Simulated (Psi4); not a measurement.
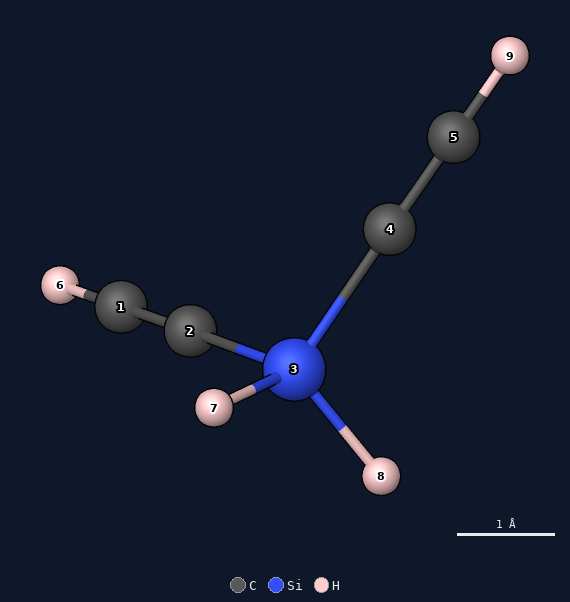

Fig. 1: The structure (ball-and-stick view, seen at a tilt; atoms are numbered from 1 in the order of the input).

**Run report: C₄H₄Si, property calculation**

- system: C₄H₄Si, SMILES C#C[SiH2]C#C
- method: CAM-B3LYP/cc-pVDZ, RKS (Psi4 1.11)

The geometry comes from this level: PBE0-D4/def2-TZVP.

**The input (calc.in)**
```
memory 1600 mb

molecule molecule1 {
  0 1
  C      1.986100    -0.068000     1.693000
  C      1.245000    -0.318200     0.775800
  Si     0.139500    -0.713800    -0.616400
  C     -1.252900     0.459600    -0.648400
  C     -2.180600     1.228700    -0.681700
  H      2.639600     0.155600     2.505100
  H      0.896100    -0.611400    -1.885800
  H     -0.384600    -2.089300    -0.450100
  H     -2.999800     1.910300    -0.708600
  symmetry c1
}

set {
  puream               true
  scf_type             pk
  dft_radial_points    99
  dft_spherical_points 590
}

E, wfn = energy("cam-b3lyp/cc-pVDZ", return_wfn=True)
oeprop(wfn, "DIPOLE", "QUADRUPOLE", "MULLIKEN_CHARGES", "LOWDIN_CHARGES", title="CAM-B3LYP")
```

Command:
```bash
psi4 -n 1 calc.in calc.out
```

**Log**
```
Psi4 1.11 release

   => Loading Basis Set <=

    Name: CC-PVDZ
    Role: ORBITAL
    Keyword: BASIS

         ---------------------------------------------------------
                                   SCF
                              RKS Reference
                        1 Threads,   1525 MiB Core
         ---------------------------------------------------------

  ==> Geometry <==

    Molecular point group: c1
    Full point group: C1

    Geometry (in Angstrom), charge = 0, multiplicity = 1:

       Center              X                  Y                   Z               Mass
    ------------   -----------------  -----------------  -----------------  -----------------
         C            1.965771275733    -0.005700187859     1.744547178463    12.000000000000
         C            1.224671275733    -0.255900187859     0.827347178463    12.000000000000
         SI           0.119171275733    -0.651500187859    -0.564852821537    27.976926534650
         C           -1.273228724267     0.521899812141    -0.596852821537    12.000000000000
         C           -2.200928724267     1.290999812141    -0.630152821537    12.000000000000
         H            2.619271275733     0.217899812141     2.556647178463     1.007825032230
         H            0.875771275733    -0.549100187859    -1.834252821537     1.007825032230
         H           -0.404928724267    -2.027000187859    -0.398552821537     1.007825032230
         H           -3.020128724267     1.972599812141    -0.657052821537     1.007825032230

  Running in c1 symmetry.

  Rotational constants: A =      0.31866  B =      0.07424  C =      0.06151 [cm^-1]
  Rotational constants: A =   9553.10724  B =   2225.58812  C =   1844.13263 [MHz]
  Nuclear repulsion =  162.997568696193724

  Charge       = 0
  Multiplicity = 1
  Electrons    = 42
  Nalpha       = 21
  Nbeta        = 21

  ==> Algorithm <==

  SCF Algorithm Type is PK.
  DIIS enabled.
  MOM disabled.
  Fractional occupation disabled.
  Guess Type is SAD.
  Energy threshold   = 1.00e-06
  Density threshold  = 1.00e-06
  Integral threshold = 1.00e-12

  ==> Primary Basis <==

  Basis Set: CC-PVDZ
    Blend: CC-PVDZ
    Number of shells: 44
    Number of basis functions: 94
    Number of Cartesian functions: 99
    Spherical Harmonics?: true
    Max angular momentum: 2

  ==> DFT Potential <==

   => LibXC <=

    Version 7.1.2

   => Composite Functional: CAM-B3LYP <=

    CAM-B3LYP Hyb-GGA Exchange-Correlation Functional

    Deriv               =              1
    GGA                 =           TRUE
    Meta                =          FALSE

    Exchange Hybrid     =           TRUE
    MP2 Hybrid          =          FALSE

   => Exchange Functionals <=

    0.3500         Becke 88 [omega = 0.3300]
    0.4600   Short-range recipe for B88 functional - erf [omega = 0.3300]

   => Exact (HF) Exchange <=

    0.4600            HF,LR [omega = 0.3300]
    0.1900               HF

   => Correlation Functionals <=

    0.1900   Vosko, Wilk & Nusair (VWN5)
    0.8100   Lee, Yang & Parr

   => LibXC Density Thresholds  <==

    XC_HYB_GGA_XC_CAM_B3LYP:  1.00E-14

   => Molecular Quadrature <=

    Radial Scheme          =       TREUTLER
    Pruning Scheme         =           NONE
    Nuclear Scheme         =       TREUTLER

    Blocking Scheme        =         OCTREE
    BS radius alpha        =              1
    Pruning alpha          =              1
    Radial Points          =             99
    Spherical Points       =            590
    Total Points           =         500382
    Total Blocks           =           3576
    Max Points             =            256
    Max Functions          =             94
    Weights Tolerance      =       1.00E-15

  ==> Integral Setup <==

  Using in-core PK algorithm.
   Calculation information:
      Number of atoms:                   9
      Number of AO shells:              44
      Number of primitives:            158
      Number of atomic orbitals:        99
      Number of basis functions:        94

      Integral cutoff                 1.00e-12
      Number of threads:                 1

  Performing in-core PK
  Using 29911035 doubles for integral storage.
  We computed 436374 shell quartets total.
  Whereas there are 490545 unique shell quartets.

  Computing range-separated integrals for PK
  We computed 436374 wK shell quartets total.
  Whereas there are 490545 wK unique shell quartets.

  ==> DiskJK: Disk-Based J/K Matrices <==

    J tasked:                  Yes
    K tasked:                  Yes
    wK tasked:                 Yes
    Omega:               3.300E-01
    Memory [MiB]:              595
    Schwarz Cutoff:          1E-12

  Cached 50.0% of DFT collocation blocks in 0.535 [GiB].

  Minimum eigenvalue in the overlap matrix is 6.4157284391E-04.
  Reciprocal condition number of the overlap matrix is 1.5250028419E-04.
    Using symmetric orthogonalization.

  ==> Pre-Iterations <==

  SCF Guess: Superposition of Atomic Densities via on-the-fly atomic UHF (no occupation information).

   -------------------------
    Irrep   Nso     Nmo
   -------------------------
     A         94      94
   -------------------------
    Total      94      94
   -------------------------

  ==> Iterations <==

                        Total Energy        Delta E     RMS |[F,P]|

   @RKS iter SAD:  -442.94831525089739   -4.42948e+02   0.00000e+00
   @RKS iter   1:  -443.90920174125347   -9.60886e-01   5.93326e-03 ADIIS/DIIS
   @RKS iter   2:  -443.99061521506786   -8.14135e-02   4.64380e-03 ADIIS/DIIS
   @RKS iter   3:  -444.09712020162107   -1.06505e-01   1.14562e-03 ADIIS/DIIS
   @RKS iter   4:  -444.10253114008788   -5.41094e-03   2.67670e-04 ADIIS/DIIS
   @RKS iter   5:  -444.10289444556622   -3.63305e-04   3.86515e-05 DIIS
   @RKS iter   6:  -444.10290545492688   -1.10094e-05   5.60171e-06 DIIS
   @RKS iter   7:  -444.10290576287701   -3.07950e-07   7.45898e-07 DIIS
  Energy and wave function converged.

  ==> Post-Iterations <==

   Electrons on quadrature grid:
      Ntotal   =   41.9999998247 ; deviation = -1.753e-07

    Orbital Energies [Eh]
    ---------------------

    Doubly Occupied:

       1A    -66.243302     2A    -10.274155     3A    -10.274135
       4A    -10.253172     5A    -10.253163     6A     -5.389129
       7A     -3.748711     8A     -3.747948     9A     -3.747159
      10A     -0.839334    11A     -0.830964    12A     -0.681386
      13A     -0.618165    14A     -0.594029    15A     -0.493284
      16A     -0.460748    17A     -0.438800    18A     -0.360365
      19A     -0.356207    20A     -0.348571    21A     -0.345117

    Virtual:

      22A      0.038520    23A      0.038599    24A      0.060004
      25A      0.082467    26A      0.127959    27A      0.130853
      28A      0.132588    29A      0.168405    30A      0.172942
      31A      0.230681    32A      0.261630    33A      0.313847
      34A      0.329168    35A      0.368681    36A      0.391301
      37A      0.417022    38A      0.466402    39A      0.476302
      40A      0.482231    41A      0.527395    42A      0.557007
      43A      0.558803    44A      0.592308    45A      0.608167
      46A      0.671415    47A      0.675531    48A      0.709403
      49A      0.735014    50A      0.744025    51A      0.789387
      52A      0.795296    53A      0.846305    54A      0.905485
      55A      0.915938    56A      0.920833    57A      0.977808
      58A      1.009175    59A      1.091048    60A      1.116996
      61A      1.123447    62A      1.124311    63A      1.154096
      64A      1.159279    65A      1.179338    66A      1.185155
      67A      1.188501    68A      1.259332    69A      1.325714
      70A      1.412928    71A      1.423051    72A      1.461158
      73A      1.495537    74A      1.509994    75A      1.511954
      76A      1.514156    77A      1.571564    78A      1.665975
      79A      1.666081    80A      1.684509    81A      1.791060
      82A      1.796411    83A      1.960525    84A      2.059200
      85A      2.071369    86A      2.076312    87A      2.243218
      88A      2.301570    89A      2.326547    90A      2.382541
      91A      2.515764    92A      2.527538    93A      3.191141
      94A      3.191372

    Final Occupation by Irrep:
              A
    DOCC [    21 ]
    NA   [    21 ]
    NB   [    21 ]

  @RKS Final Energy:  -444.10290576287701

   => Energetics <=

    Nuclear Repulsion Energy =            162.9975686961937242
    One-Electron Energy =                -931.2405596520421796
    Two-Electron Energy =                 356.6944082603836250
    DFT Exchange-Correlation Energy =     -32.5543230674122128
    Empirical Dispersion Energy =           0.0000000000000000
    VV10 Nonlocal Energy =                  0.0000000000000000
    Total Energy =                       -444.1029057628770147

Computation Completed

Properties will be evaluated at   0.000000,   0.000000,   0.000000 [a0]

Properties computed using the SCF density matrix

 Multipole Moments:

 ------------------------------------------------------------------------------------
     Multipole            Electronic (a.u.)      Nuclear  (a.u.)        Total (a.u.)
 ------------------------------------------------------------------------------------

 L = 1.  Multiply by 2.5417464519 to convert [e a0] to [Debye]
 Dipole X            :         -0.0972117            0.0682070           -0.0290047
 Dipole Y            :          0.5345456           -0.3756925            0.1588531
 Dipole Z            :          0.4623571           -0.3246899            0.1376672
 Magnitude           :                                                    0.2121976

 ------------------------------------------------------------------------------------

	total time  =         35 seconds =       0.58 minutes

Properties will be evaluated at   0.000000,   0.000000,   0.000000 [a0]

Properties computed using the CAM-B3LYP density matrix

 Multipole Moments:

 ------------------------------------------------------------------------------------
     Multipole            Electronic (a.u.)      Nuclear  (a.u.)        Total (a.u.)
 ------------------------------------------------------------------------------------

 L = 1.  Multiply by 2.5417464519 to convert [e a0] to [Debye]
 Dipole X            :         -0.0972117            0.0682070           -0.0290047
 Dipole Y            :          0.5345456           -0.3756925            0.1588531
 Dipole Z            :          0.4623571           -0.3246899            0.1376672
 Magnitude           :                                                    0.2121976

 L = 2.  Multiply by 1.3450342976 to convert [e a0^2] to [Debye ang]
 Quadrupole XX       :       -337.9003709          314.5650221          -23.3353488
 Quadrupole XY       :        102.0007879         -103.9779639           -1.9771760
 Quadrupole XZ       :       -160.8770365          163.6629756            2.7859391
 Quadrupole YY       :       -120.5298670           93.9856768          -26.5441901
 Quadrupole YZ       :          7.1302217           -6.6138000            0.5164218
 Quadrupole ZZ       :       -175.1757127          149.4346267          -25.7410860
 Traceless XX        :       -126.6983874          128.5699136            1.8715262
 Traceless YY        :         90.6721165          -92.0094317           -1.3373152
 Traceless ZZ        :         36.0262709          -36.5604819           -0.5342110

 ------------------------------------------------------------------------------------
  Mulliken Charges: (a.u.)
   Center  Symbol    Alpha    Beta     Spin     Total
       1     C     3.04761  3.04761  0.00000 -0.09523
       2     C     2.99551  2.99551  0.00000  0.00899
       3    SI     6.83694  6.83694  0.00000  0.32611
       4     C     2.99551  2.99551  0.00000  0.00898
       5     C     3.04758  3.04758  0.00000 -0.09515
       6     H     0.50239  0.50239  0.00000 -0.00479
       7     H     0.53601  0.53601  0.00000 -0.07203
       8     H     0.53602  0.53602  0.00000 -0.07205
       9     H     0.50242  0.50242  0.00000 -0.00484

   Total alpha = 21.00000, Total beta = 21.00000, Total charge = -0.00000

  Lowdin Charges: (a.u.)
   Center  Symbol    Alpha    Beta     Spin     Total
       1     C     3.00762  3.00762  0.00000 -0.01525
       2     C     3.06375  3.06375  0.00000 -0.12750
       3    SI     6.82257  6.82257  0.00000  0.35485
       4     C     3.06374  3.06374  0.00000 -0.12748
       5     C     3.00761  3.00761  0.00000 -0.01523
       6     H     0.48748  0.48748  0.00000  0.02504
       7     H     0.52986  0.52986  0.00000 -0.05972
       8     H     0.52986  0.52986  0.00000 -0.05972
       9     H     0.48750  0.48750  0.00000  0.02500

  Total alpha = 21.00000, Total beta = 21.00000, Total charge = -0.00000

    Psi4 run time: 0:00:35.29
```

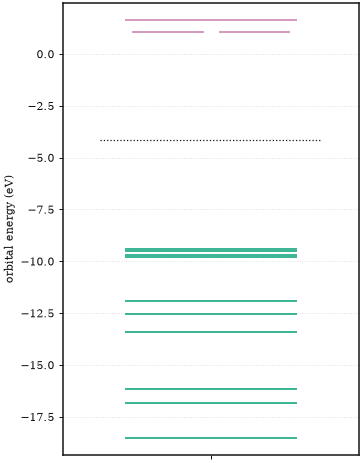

Fig. 2: Orbital energies near the frontier; the dotted line parts filled from empty levels, and levels within 0.02 eV of each other stand side by side. Highest filled −9.39 eV, lowest empty 1.05 eV, 10.44 eV apart.

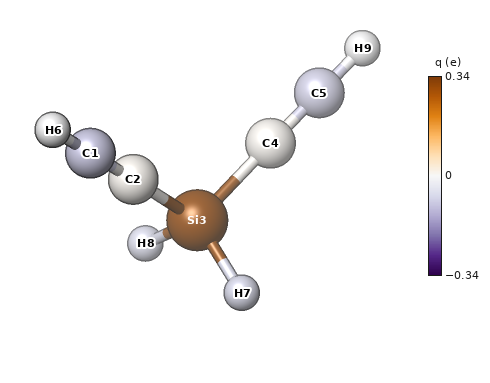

Fig. 3: Mulliken charges, as the colour of each atom (ball-and-stick view, seen at a tilt; atoms are numbered from 1 in the order of the input; Mulliken charges depend strongly on the basis). By element: C −0.10 to +0.01, Si +0.33 and H −0.07 to 0.00 e.

**Results in brief**

| quantity | value |
| --- | --- |
| outcome | converged |
| total energy | −444.102906 hartree |
| basis functions | 94 |
| HOMO | −9.39 eV |
| LUMO | 1.05 eV |
| dipole moment | 0.54 D |
| hardware | 1 thread of Intel Xeon @ 2.50GHz (Skylake/Cascade Lake), 12 GiB of memory available, shared host |
| wall time | 37 s |
| peak memory | 1.1 GiB |
